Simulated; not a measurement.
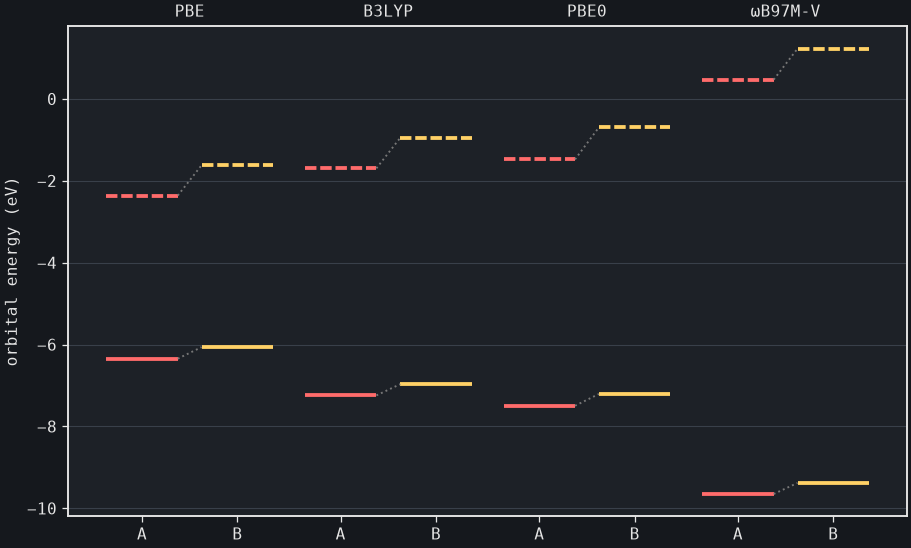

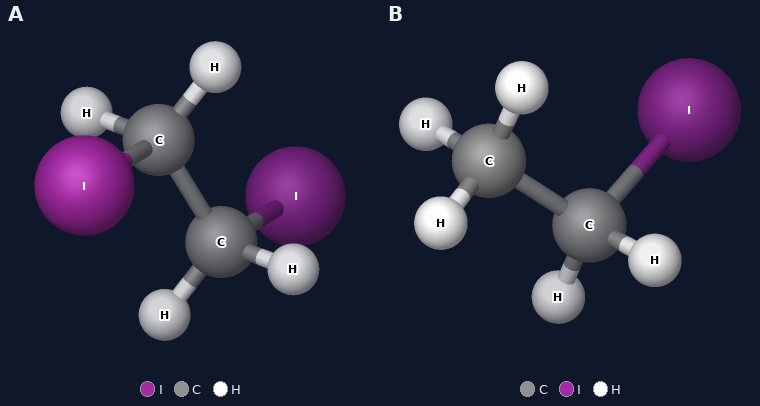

One change: A, C₂H₄I₂ (SMILES ICCI), becomes B, C₂H₅I (SMILES CCI). I on C is replaced by H. HOMO (solid) and LUMO (dashed) computed in def2-TZVPP at PBE0-D4/def2-TZVP geometries, both minima by their frequencies, gas phase. Empty levels above zero depend strongly on the basis.

Q: What does the change do to HOMO and LUMO?

A: PBE: the HOMO rises by 0.28 eV, the LUMO rises by 0.74 eV, and the separation goes from 3.98 to 4.44 eV. B3LYP: the HOMO rises by 0.27 eV, the LUMO rises by 0.75 eV, and the separation goes from 5.55 to 6.02 eV. PBE0: the HOMO rises by 0.29 eV, the LUMO rises by 0.78 eV, and the separation goes from 6.02 to 6.51 eV. ωB97M-V: the HOMO rises by 0.27 eV, the LUMO rises by 0.76 eV, and the separation goes from 10.12 to 10.61 eV.

Q: Do the functionals agree on the effect?

A: They agree on the direction for both levels; the HOMO shift lies between 0.27 and 0.29 eV and the LUMO shift between 0.74 and 0.78 eV, while the separations themselves differ by up to 6.2 eV between functionals.

Known limits of this run: core potentials past krypton; spin-orbit coupling is left out, and with I it can shift these values; one conformer of each flexible molecule.
